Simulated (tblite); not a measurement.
Molecular dynamics, with input and output: In3H3O3

The run: molecular dynamics of In3H3O3 ((HInO)3 ring). Method and program: IPEA1-xTB, R-SCC (tblite 0.8.0).

The geometry comes from this level: GFN2-xTB.

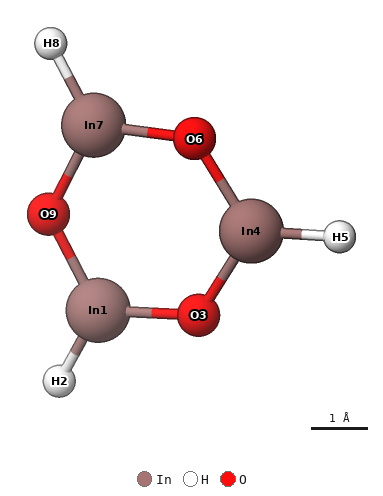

The input geometry (ball-and-stick view, seen at a tilt; atoms are numbered from 1 in the order of the input). Sticks mark near contacts.

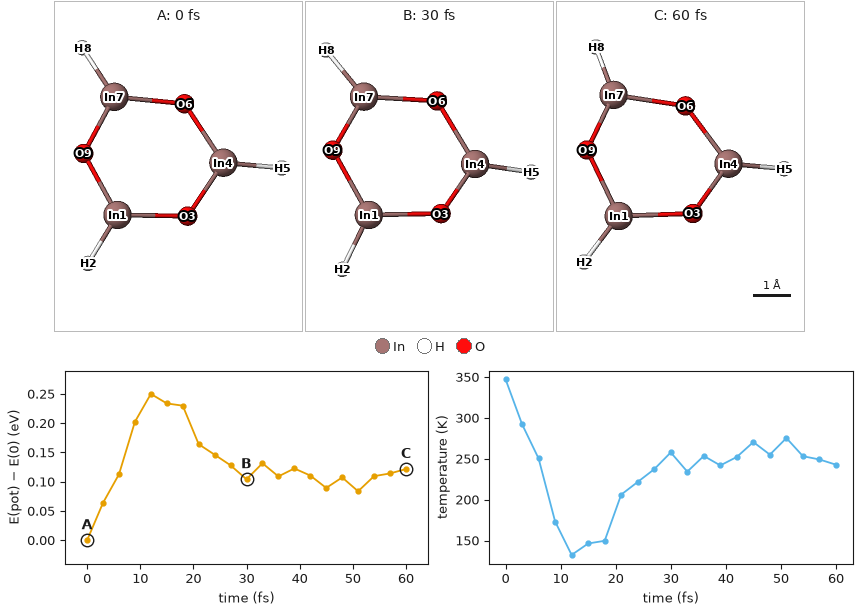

Frames of the molecular dynamics (ball-and-stick, seen at a tilt) above the curves, on which the letters mark them. The trajectory kept here has 21 frames over 60 fs. The temperature starts at 347 K, ranges from 132 to 347 K and averages 253 K over the second half. The potential energy ends 0.122 eV above its first value. After an unweighted best fit of the last frame on the first, the root-mean-square displacement is 0.25 Å.

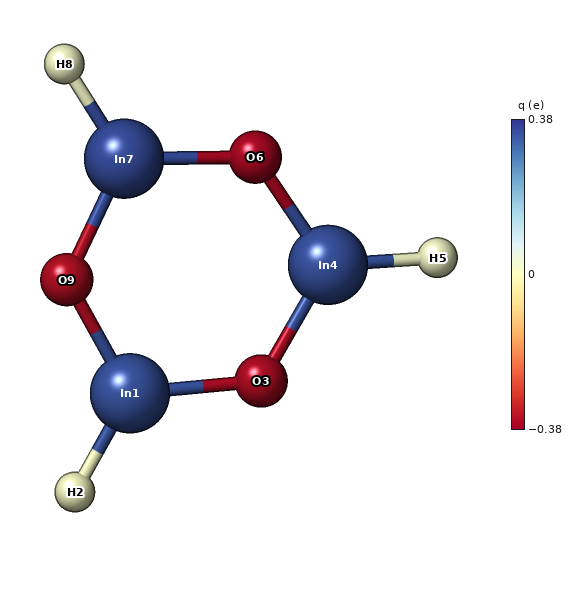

Mulliken charges, as the colour of each atom (ball-and-stick view, seen at a tilt; atoms are numbered from 1 in the order of the input). By element: In +0.34, H +0.01 to +0.02 and O −0.36 to −0.35 e.

The input that produced these results follows, with the program's output.

## Input (xtb_job.py)
```python
# IPEA1-xTB molecular dynamics with ASE
import json
import numpy as np
from ase import Atoms
from tblite.ase import TBLite
from ase.units import kJ, mol as mol_
from ase.units import Debye
from ase import units
from ase.md.velocitydistribution import MaxwellBoltzmannDistribution, Stationary, ZeroRotation
from ase.md.verlet import VelocityVerlet

atoms = Atoms(
    symbols=["In", "H", "O", "In", "H", "O", "In", "H", "O"],
    positions=[
        [-1.926970, 0.527480, 0.214950],
        [-3.481730, 1.059110, 0.495060],
        [-0.770070, 1.317820, -1.161990],
        [1.123270, 0.863340, -1.426250],
        [2.092030, 1.671670, -2.517650],
        [1.815960, -0.555910, -0.256920],
        [0.781740, -1.448580, 1.153380],
        [1.458020, -2.556310, 2.197700],
        [-1.092250, -0.878630, 1.301710],
    ],
)
start = atoms.get_positions()

atoms.calc = TBLite(method="IPEA1-xTB", charge=0, verbosity=0)
MaxwellBoltzmannDistribution(atoms, temperature_K=600, rng=np.random.default_rng(44))
Stationary(atoms)
ZeroRotation(atoms)
dyn = VelocityVerlet(atoms, timestep=0.1 * units.fs, trajectory="md.traj", logfile="-", loginterval=30)
dyn.run(600)
print(f"E: {atoms.get_potential_energy() / (kJ / mol_):.6f} kJ/mol")
print(f"Dipole: {np.linalg.norm(atoms.get_dipole_moment()) / Debye:.4f} D")
for a, q in zip(atoms, atoms.get_charges()):
    print(f"{a.symbol}{a.index + 1} {q:+.4f}")
print("Final positions (angstrom):")
for a in atoms:
    print(f"{a.symbol:<2} {a.x:12.6f} {a.y:12.6f} {a.z:12.6f}")
json.dump(dict(energy=atoms.get_potential_energy(), forces=atoms.get_forces().tolist(), dipole=atoms.get_dipole_moment().tolist(), charges=atoms.get_charges().tolist(),
               symbols=atoms.get_chemical_symbols(), start=start.tolist(), final=atoms.positions.tolist()), open("results.json", "w"))
```

Launched with:
```bash
python xtb_job.py
```

## Output
```
Time[ps]      Etot[eV]     Epot[eV]     Ekin[eV]    T[K]
0.0000        -550.3615    -550.7656       0.4041   347.3
0.0030        -550.3615    -550.7016       0.3401   292.3
0.0060        -550.3615    -550.6528       0.2913   250.4
0.0090        -550.3615    -550.5632       0.2016   173.3
0.0120        -550.3615    -550.5156       0.1541   132.4
0.0150        -550.3615    -550.5318       0.1703   146.4
0.0180        -550.3615    -550.5357       0.1741   149.7
0.0210        -550.3615    -550.6015       0.2399   206.2
0.0240        -550.3615    -550.6194       0.2579   221.7
0.0270        -550.3615    -550.6375       0.2760   237.3
0.0300        -550.3615    -550.6614       0.2999   257.8
0.0330        -550.3615    -550.6341       0.2725   234.3
0.0360        -550.3615    -550.6565       0.2949   253.5
0.0390        -550.3615    -550.6429       0.2814   241.9
0.0420        -550.3615    -550.6550       0.2935   252.3
0.0450        -550.3615    -550.6762       0.3146   270.5
0.0480        -550.3615    -550.6582       0.2967   255.1
0.0510        -550.3615    -550.6819       0.3203   275.4
0.0540        -550.3615    -550.6560       0.2945   253.2
0.0570        -550.3615    -550.6514       0.2899   249.2
0.0600        -550.3615    -550.6440       0.2824   242.8
E: -53129.065129 kJ/mol
Dipole: 2.6019 D
In1 +0.3368
H2 +0.0101
O3 -0.3540
In4 +0.3403
H5 +0.0156
O6 -0.3596
In7 +0.3446
H8 +0.0157
O9 -0.3495
Final positions (angstrom):
In    -1.938746     0.566674     0.250284
H     -3.445575     1.059585     0.716717
O     -0.909209     1.124817    -1.408775
In     1.171045     0.932674    -1.476700
H      2.218913     1.795489    -2.408708
O      1.654699    -0.603008    -0.329649
In     0.795630    -1.500496     1.233307
H      1.929353    -2.250367     2.188074
O     -1.189847    -1.071915     1.135882
```

## Trajectory as extended XYZ (Å, eV, eV/Å), 21 frames, from step=0 to step=600
```
9
Properties=species:S:1:pos:R:3:forces:R:3 step=0 time_fs=0.0 energy=-550.76560 temperature=347.3
In   -1.9270    0.5275    0.2150   -0.9240   0.3138   0.1456
H    -3.4817    1.0591    0.4951   -0.1795   0.0428   0.0070
O    -0.7701    1.3178   -1.1620   -0.0935   0.1320  -0.1597
In    1.1233    0.8633   -1.4263    0.5743   0.4738  -0.6616
H     2.0920    1.6717   -2.5177    0.0822   0.0570  -0.1187
O     1.8160   -0.5559   -0.2569    0.2113  -0.0765  -0.0642
In    0.7817   -1.4486    1.1534    0.3835  -0.6520   0.6030
H     1.4580   -2.5563    2.1977    0.0791  -0.1534   0.1075
O    -1.0922   -0.8786    1.3017   -0.1332  -0.1375   0.1411
9
Properties=species:S:1:pos:R:3:forces:R:3 step=30 time_fs=3.0 energy=-550.70157 temperature=292.3
In   -1.9188    0.5257    0.2146   -0.9776   0.4620   0.0515
H    -3.4207    1.1192    0.5350   -0.6243   0.2054   0.0834
O    -0.7774    1.2988   -1.1578    0.1000   0.2493  -0.4165
In    1.1195    0.8670   -1.4267    0.2655  -0.0259  -0.0825
H     2.0514    1.6980   -2.4829    0.5081   0.3892  -0.5628
O     1.8186   -0.5725   -0.2553    0.1866   0.1068  -0.2311
In    0.7827   -1.4472    1.1548    0.1090  -0.9126   0.9562
H     1.3939   -2.5972    2.2356   -0.0697   0.1949  -0.2091
O    -1.1231   -0.8694    1.2842    0.5025  -0.6690   0.4109
9
Properties=species:S:1:pos:R:3:forces:R:3 step=60 time_fs=6.0 energy=-550.65285 temperature=250.4
In   -1.9115    0.5243    0.2144   -1.8956   0.9851   0.1452
H    -3.4054    1.1938    0.5804   -0.0916  -0.0185  -0.0507
O    -0.7842    1.2810   -1.1558    0.2850   0.3553  -0.6571
In    1.1159    0.8708   -1.4273    0.6809   0.1424  -0.3503
H     2.0480    1.7521   -2.4891    0.1484   0.0364  -0.1259
O     1.8222   -0.5885   -0.2550    0.1517   0.2865  -0.3844
In    0.7838   -1.4465    1.1570   -0.2117  -0.9462   1.0476
H     1.3250   -2.6231    2.2573   -0.0622   0.3037  -0.2993
O    -1.1513   -0.8638    1.2689    0.9952  -1.1446   0.6748
9
Properties=species:S:1:pos:R:3:forces:R:3 step=90 time_fs=9.0 energy=-550.56315 temperature=173.3
In   -1.9055    0.5236    0.2142   -2.6698   1.4760   0.2861
H    -3.3985    1.2666    0.6213    0.4319  -0.2890  -0.2087
O    -0.7894    1.2652   -1.1573    0.4129   0.4348  -0.8409
In    1.1129    0.8746   -1.4282    1.1549   0.4177  -0.7100
H     2.0572    1.8090   -2.5061   -0.2784  -0.4044   0.3801
O     1.8266   -0.6029   -0.2567    0.0980   0.4300  -0.4877
In    0.7847   -1.4465    1.1599   -0.5516  -0.6444   0.7758
H     1.2518   -2.6256    2.2557    0.1018   0.0487  -0.0517
O    -1.1742   -0.8644    1.2572    1.3004  -1.4694   0.8570
9
Properties=species:S:1:pos:R:3:forces:R:3 step=120 time_fs=12.0 energy=-550.51558 temperature=132.4
In   -1.9016    0.5241    0.2142   -2.7087   1.5563   0.3410
H    -3.3588    1.3165    0.6454    0.3590  -0.2893  -0.2078
O    -0.7925    1.2517   -1.1634    0.4430   0.4660  -0.9322
In    1.1107    0.8788   -1.4296    1.2205   0.3080  -0.6196
H     2.0459    1.8342   -2.4943   -0.2510  -0.4088   0.3649
O     1.8315   -0.6151   -0.2611    0.0196   0.5054  -0.5056
In    0.7852   -1.4470    1.1634   -0.7593  -0.2914   0.4117
H     1.1875   -2.6246    2.2503    0.2609  -0.2765   0.2559
O    -1.1902   -0.8728    1.2502    1.4161  -1.5698   0.8919
9
Properties=species:S:1:pos:R:3:forces:R:3 step=150 time_fs=15.0 energy=-550.53183 temperature=146.4
In   -1.8996    0.5256    0.2145   -2.0577   1.1587   0.2963
H    -3.2921    1.3438    0.6529   -0.2330   0.0127  -0.0304
O    -0.7932    1.2408   -1.1745    0.3576   0.4402  -0.9132
In    1.1094    0.8831   -1.4314    0.8929  -0.2139  -0.0945
H     2.0162    1.8278   -2.4548    0.2152   0.0460  -0.1464
O     1.8366   -0.6245   -0.2681   -0.0818   0.5078  -0.4337
In    0.7852   -1.4478    1.1672   -0.6996  -0.3960   0.4310
H     1.1442   -2.6437    2.2634    0.2475  -0.1358   0.1306
O    -1.1985   -0.8896    1.2478    1.3590  -1.4197   0.7604
9
Properties=species:S:1:pos:R:3:forces:R:3 step=180 time_fs=18.0 energy=-550.53565 temperature=149.7
In   -1.8992    0.5281    0.2151   -1.3792   0.6617   0.3055
H    -3.2445    1.3719    0.6577   -0.6483   0.2521   0.1171
O    -0.7920    1.2322   -1.1905    0.1711   0.3709  -0.7892
In    1.1088    0.8873   -1.4333    0.6761  -0.6245   0.2886
H     2.0045    1.8249   -2.4272    0.5641   0.4017  -0.5230
O     1.8412   -0.6312   -0.2774   -0.1969   0.4704  -0.3116
In    0.7846   -1.4488    1.1714   -0.5009  -0.7233   0.6237
H     1.1219   -2.6727    2.2862    0.1706   0.2404  -0.2086
O    -1.1995   -0.9141    1.2496    1.1434  -1.0494   0.4974
9
Properties=species:S:1:pos:R:3:forces:R:3 step=210 time_fs=21.0 energy=-550.60146 temperature=206.2
In   -1.8999    0.5311    0.2159   -1.3973   0.6010   0.5530
H    -3.2456    1.4174    0.6703   -0.1964  -0.0399  -0.0157
O    -0.7899    1.2256   -1.2107   -0.0709   0.2815  -0.5872
In    1.1087    0.8910   -1.4350    1.1718  -0.2712  -0.1296
H     2.0349    1.8500   -2.4377    0.1441  -0.0186  -0.0673
O     1.8447   -0.6353   -0.2885   -0.3136   0.4318  -0.1867
In    0.7836   -1.4504    1.1760   -0.3098  -0.7699   0.5448
H     1.1148   -2.6833    2.2931    0.1708   0.3294  -0.2843
O    -1.1944   -0.9441    1.2540    0.8013  -0.5442   0.1730
9
Properties=species:S:1:pos:R:3:forces:R:3 step=240 time_fs=24.0 energy=-550.61939 temperature=221.7
In   -1.9016    0.5345    0.2170   -1.4509   0.6062   0.7614
H    -3.2634    1.4591    0.6814    0.3197  -0.3900  -0.1741
O    -0.7882    1.2205   -1.2342   -0.3194   0.1841  -0.3498
In    1.1096    0.8946   -1.4369    1.6538   0.0974  -0.5460
H     2.0780    1.8740   -2.4545   -0.2983  -0.4333   0.3780
O     1.8465   -0.6371   -0.3006   -0.4206   0.3872  -0.0622
In    0.7824   -1.4526    1.1810   -0.1558  -0.4592   0.1391
H     1.1232   -2.6683    2.2781    0.2658   0.0352  -0.0135
O    -1.1849   -0.9771    1.2594    0.4056  -0.0275  -0.1329
9
Properties=species:S:1:pos:R:3:forces:R:3 step=270 time_fs=27.0 energy=-550.63755 temperature=237.3
In   -1.9044    0.5384    0.2188   -1.0467   0.3277   0.7288
H    -3.2577    1.4699    0.6789    0.2974  -0.3830  -0.1472
O    -0.7882    1.2164   -1.2595   -0.5242   0.0815  -0.1146
In    1.1116    0.8982   -1.4391    1.6480   0.0407  -0.5072
H     2.0988    1.8642   -2.4424   -0.2755  -0.3671   0.3216
O     1.8461   -0.6369   -0.3130   -0.5093   0.3167   0.0758
In    0.7811   -1.4550    1.1862    0.0183  -0.1483  -0.2612
H     1.1545   -2.6506    2.2622    0.3628  -0.2746   0.2712
O    -1.1732   -1.0103    1.2641    0.0291   0.4063  -0.3672
9
Properties=species:S:1:pos:R:3:forces:R:3 step=300 time_fs=30.0 energy=-550.66141 temperature=257.8
In   -1.9080    0.5425    0.2211   -0.2060  -0.2359   0.4713
H    -3.2304    1.4505    0.6651   -0.2530  -0.0120   0.0607
O    -0.7910    1.2128   -1.2854   -0.6442  -0.0198   0.0969
In    1.1149    0.9018   -1.4417    1.1300  -0.3910  -0.0579
H     2.0993    1.8261   -2.4061    0.2050   0.1282  -0.1816
O     1.8429   -0.6349   -0.3250   -0.5738   0.2151   0.2295
In    0.7798   -1.4577    1.1911    0.3478  -0.3390  -0.1971
H     1.2156   -2.6524    2.2659    0.2780  -0.0679   0.0934
O    -1.1614   -1.0414    1.2668   -0.2839   0.7222  -0.5151
9
Properties=species:S:1:pos:R:3:forces:R:3 step=330 time_fs=33.0 energy=-550.63405 temperature=234.3
In   -1.9118    0.5464    0.2237    0.4370  -0.6441   0.2340
H    -3.2240    1.4295    0.6562   -0.6435   0.2522   0.2082
O    -0.7973    1.2091   -1.3109   -0.6539  -0.1070   0.2769
In    1.1190    0.9051   -1.4443    0.6783  -0.6197   0.2095
H     2.1166    1.7978   -2.3841    0.5079   0.4333  -0.4878
O     1.8365   -0.6317   -0.3357   -0.6100   0.1144   0.3636
In    0.7788   -1.4606    1.1960    0.7475  -0.6924   0.0398
H     1.2998   -2.6587    2.2764    0.0705   0.3215  -0.2482
O    -1.1510   -1.0686    1.2668   -0.5339   0.9418  -0.5962
9
Properties=species:S:1:pos:R:3:forces:R:3 step=360 time_fs=36.0 energy=-550.65647 temperature=253.5
In   -1.9152    0.5499    0.2266    0.1727  -0.4387   0.2665
H    -3.2656    1.4253    0.6627   -0.1340  -0.0692   0.0527
O    -0.8070    1.2048   -1.3348   -0.5576  -0.1732   0.4263
In    1.1237    0.9081   -1.4468    0.9193  -0.1539  -0.2367
H     2.1707    1.8009   -2.3978   -0.0047   0.0238  -0.0365
O     1.8270   -0.6279   -0.3445   -0.6163   0.0496   0.4413
In    0.7783   -1.4640    1.2008    0.9898  -0.7226   0.0253
H     1.3907   -2.6398    2.2678   -0.0451   0.3905  -0.3032
O    -1.1436   -1.0907    1.2635   -0.7240   1.0938  -0.6358
9
Properties=species:S:1:pos:R:3:forces:R:3 step=390 time_fs=39.0 energy=-550.64290 temperature=241.9
In   -1.9186    0.5531    0.2296   -0.1934  -0.1998   0.3027
H    -3.3187    1.4154    0.6737    0.4162  -0.3810  -0.1149
O    -0.8198    1.1995   -1.3565   -0.3939  -0.2235   0.5451
In    1.1291    0.9108   -1.4495    1.0681   0.2504  -0.6218
H     2.2251    1.8069   -2.4156   -0.4722  -0.3161   0.3493
O     1.8140   -0.6239   -0.3509   -0.5941   0.0066   0.4743
In    0.7786   -1.4679    1.2056    0.9501  -0.3989  -0.2724
H     1.4793   -2.5900    2.2356    0.0383   0.0916  -0.0227
O    -1.1400   -1.1068    1.2568   -0.8192   1.1707  -0.6396
9
Properties=species:S:1:pos:R:3:forces:R:3 step=420 time_fs=42.0 energy=-550.65498 temperature=252.3
In   -1.9221    0.5560    0.2329   -0.0641  -0.2882   0.1580
H    -3.3405    1.3757    0.6764    0.3692  -0.3092  -0.0925
O    -0.8347    1.1931   -1.3752   -0.1978  -0.2620   0.6348
In    1.1353    0.9138   -1.4526    0.6964   0.2455  -0.5738
H     2.2429    1.7890   -2.4068   -0.4018  -0.2145   0.2592
O     1.7979   -0.6197   -0.3548   -0.5482  -0.0408   0.4904
In    0.7796   -1.4721    1.2102    0.7500  -0.0737  -0.5448
H     1.5717   -2.5325    2.2017    0.1760  -0.2145   0.2725
O    -1.1408   -1.1167    1.2467   -0.7797   1.1573  -0.6038
9
Properties=species:S:1:pos:R:3:forces:R:3 step=450 time_fs=45.0 energy=-550.67615 temperature=270.5
In   -1.9255    0.5588    0.2363    0.5478  -0.6282  -0.1502
H    -3.3348    1.3116    0.6723   -0.2435   0.0641   0.1021
O    -0.8506    1.1852   -1.3904    0.0088  -0.2848   0.6967
In    1.1419    0.9169   -1.4562   -0.1441  -0.1133  -0.1401
H     2.2298    1.7554   -2.3788    0.1658   0.2549  -0.2412
O     1.7787   -0.6159   -0.3560   -0.4829  -0.0967   0.4993
In    0.7811   -1.4765    1.2145    0.7616  -0.1800  -0.3876
H     1.6767   -2.4899    2.1879   -0.0118  -0.0724   0.1488
O    -1.1457   -1.1204    1.2333   -0.6017   1.0564  -0.5279
9
Properties=species:S:1:pos:R:3:forces:R:3 step=480 time_fs=48.0 energy=-550.65823 temperature=255.1
In   -1.9286    0.5611    0.2395    0.8580  -0.7576  -0.3645
H    -3.3483    1.2517    0.6764   -0.5762   0.2527   0.2014
O    -0.8665    1.1758   -1.4019    0.2134  -0.2839   0.7315
In    1.1484    0.9199   -1.4598   -0.6990  -0.2709   0.0722
H     2.2292    1.7421   -2.3699    0.4507   0.4820  -0.4846
O     1.7570   -0.6125   -0.3545   -0.3980  -0.1227   0.4682
In    0.7833   -1.4809    1.2184    0.8585  -0.3982  -0.0822
H     1.7793   -2.4526    2.1859   -0.3682   0.1973  -0.1169
O    -1.1539   -1.1183    1.2170   -0.3393   0.9012  -0.4251
9
Properties=species:S:1:pos:R:3:forces:R:3 step=510 time_fs=51.0 energy=-550.68187 temperature=275.4
In   -1.9311    0.5628    0.2425    0.2290  -0.4326  -0.2828
H    -3.4035    1.2099    0.6954    0.0387  -0.0010   0.0016
O    -0.8812    1.1649   -1.4095    0.4023  -0.2574   0.7390
In    1.1545    0.9228   -1.4635   -0.4047   0.1626  -0.3785
H     2.2603    1.7649   -2.3967   -0.1124   0.0516  -0.0043
O     1.7331   -0.6098   -0.3505   -0.2924  -0.0882   0.3679
In    0.7860   -1.4856    1.2223    0.6662  -0.3423  -0.0124
H     1.8522   -2.4004    2.1758   -0.4698   0.1857  -0.1221
O    -1.1640   -1.1113    1.1985   -0.0569   0.7216  -0.3085
9
Properties=species:S:1:pos:R:3:forces:R:3 step=540 time_fs=54.0 energy=-550.65605 temperature=253.2
In   -1.9334    0.5642    0.2453   -0.3487  -0.1648  -0.2149
H    -3.4565    1.1689    0.7148    0.5609  -0.1658  -0.1725
O    -0.8938    1.1526   -1.4130    0.5610  -0.2133   0.7161
In    1.1603    0.9258   -1.4674   -0.2083   0.4766  -0.7067
H     2.2833    1.7932   -2.4250   -0.5279  -0.2802   0.3621
O     1.7077   -0.6075   -0.3445   -0.1706  -0.0220   0.2251
In    0.7893   -1.4906    1.2262    0.1073  -0.0272  -0.2142
H     1.8875   -2.3345    2.1575   -0.1963  -0.1136   0.1795
O    -1.1743   -1.1005    1.1783    0.2226   0.5102  -0.1745
9
Properties=species:S:1:pos:R:3:forces:R:3 step=570 time_fs=57.0 energy=-550.65141 temperature=249.2
In   -1.9360    0.5655    0.2479   -0.3232  -0.1294  -0.3377
H    -3.4662    1.1158    0.7210    0.4030  -0.0500  -0.1368
O    -0.9034    1.1391   -1.4127    0.6881  -0.1589   0.6636
In    1.1659    0.9291   -1.4719   -0.5155   0.3680  -0.5749
H     2.2651    1.8006   -2.4258   -0.3656  -0.1777   0.2437
O     1.6813   -0.6053   -0.3373   -0.0400   0.0371   0.0826
In    0.7926   -1.4956    1.2299   -0.4480   0.2291  -0.3891
H     1.9062   -2.2781    2.1547    0.1022  -0.3707   0.4644
O    -1.1834   -1.0869    1.1571    0.4992   0.2524  -0.0158
9
Properties=species:S:1:pos:R:3:forces:R:3 step=600 time_fs=60.0 energy=-550.64395 temperature=242.8
In   -1.9387    0.5667    0.2503    0.2052  -0.2250  -0.6162
H    -3.4456    1.0596    0.7167   -0.3064   0.2310   0.0713
O    -0.9092    1.1248   -1.4088    0.7829  -0.0959   0.5865
In    1.1710    0.9327   -1.4767   -1.2169  -0.1052  -0.0513
H     2.2189    1.7955   -2.4087    0.2495   0.2911  -0.2741
O     1.6547   -0.6030   -0.3296    0.0957   0.0743  -0.0344
In    0.7956   -1.5005    1.2333   -0.4393   0.0941  -0.1192
H     1.9293   -2.2504    2.1881   -0.1300  -0.2237   0.2739
O    -1.1899   -1.0719    1.1359    0.7593  -0.0408   0.1635
```

## Summary

```csv
quantity,value
outcome,finished
mean temperature over the second half,253 K
trajectory,"21 frames kept, 60 fs"
potential energy (last step),−20.235792 hartree
largest force (last step),1.223 eV/Å
dipole moment (last step),2.60 D
hardware,"1 thread of Intel Xeon (Granite Rapids), 16 GiB of memory available, shared host"
wall time,3.3 s
peak memory,0.09 GiB
```

## Notes

Settings chosen away from the usual ones: time_step. So short a trajectory is not equilibrated.
